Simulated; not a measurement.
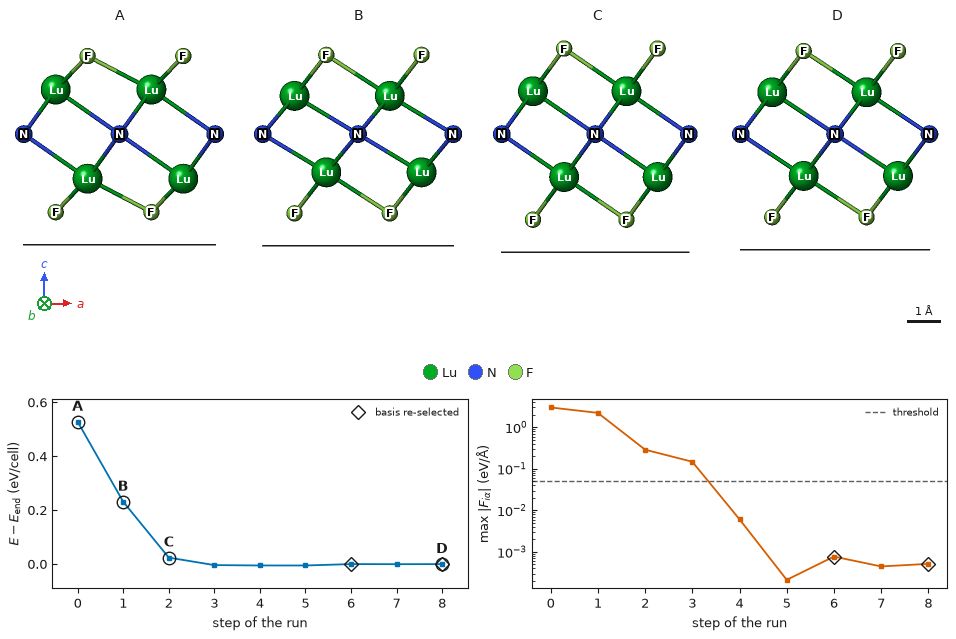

Frames of a relaxation of a slab of composition Lu2NF2 (coarse preliminary run), marked on the history of the run. Style: ball-and-stick. Shown: the 2 × 2 repeat of the cell, outlined in the plane, without the vacuum, along the b axis.

These are results of DFT PBE+D3(BJ), scalar-relativistic, plane waves, PAW, not measurements. (plane-wave cutoff 420 eV; k-point mesh 6 × 6 × 1; occupations gaussian; smearing width 0.1 eV; no spin polarisation; cell and atoms relaxed; force threshold 0.05 eV/Å; at most 80 steps)

> What happens along the run?

The largest moves, 0.16 Å, are those of F atoms. By element the largest moves are F 0.16 Å, Lu 0.08 Å. N stays in place. In the plane the drawn cell goes a 6.796 → 6.698 Å (−1.4 %), b 6.796 → 6.698 Å (−1.4 %). Among the contacts that change: Lu–Lu 3.370 → 3.218 Å, F–Lu 2.216 → 2.313 Å, Lu–N 2.393 → 2.322 Å, Lu–Lu 3.398 → 3.349 Å. Among the angles between lasting bonds that change: Lu–F–Lu 100.1° → 92.8°, F–Lu–F 100.1° → 92.8°, N–Lu–F 172.8° → 179.7°. The energy falls by 0.528 eV per cell of the calculation in 6 accepted moves (8 points after the start). The largest force component goes from 3 to 0.00052 eV/Å. At 2 points the geometry stayed and the basis and grid were re-selected for the new cell (energy shift of 5.2 meV per cell of the calculation at most each time). From step 0 to 1: Lu atoms move most (0.19 Å), energy −0.297 eV per cell of the calculation. From step 1 to 2: F atoms move most (0.19 Å), energy −0.207 eV per cell of the calculation. From step 2 to 8: F atoms move most (0.08 Å), energy −24.2 meV per cell of the calculation.

```csv
step,"E − E(0), meV/atom","largest force component, eV/Å",note
0,0.00,3.0001,
1,-59.35,2.2224,
2,-100.78,0.2892,
3,-106.35,0.1481,
4,-106.62,0.0061,
5,-106.63,0.0002,
6,-105.60,0.0008,"same geometry, new basis"
7,-105.66,0.0004,
8,-105.61,0.0005,"same geometry, new basis"
```

Limits of the set-up: the cell has an odd number of electrons but was run without spin polarisation.

Run time: the PBE+D3(BJ) cell relaxation behind this (5 atoms in its input) took 23 s of wall time on 4 threads of Arm Neoverse V2, with a peak memory of 0.75 GiB. The command was `dft run input.yaml --threads 4 --pin off --max-ram 10240MiB --backend cpu --events-out ev --progress --plain --runs-dir out`. The host was shared, and the program was a development build.
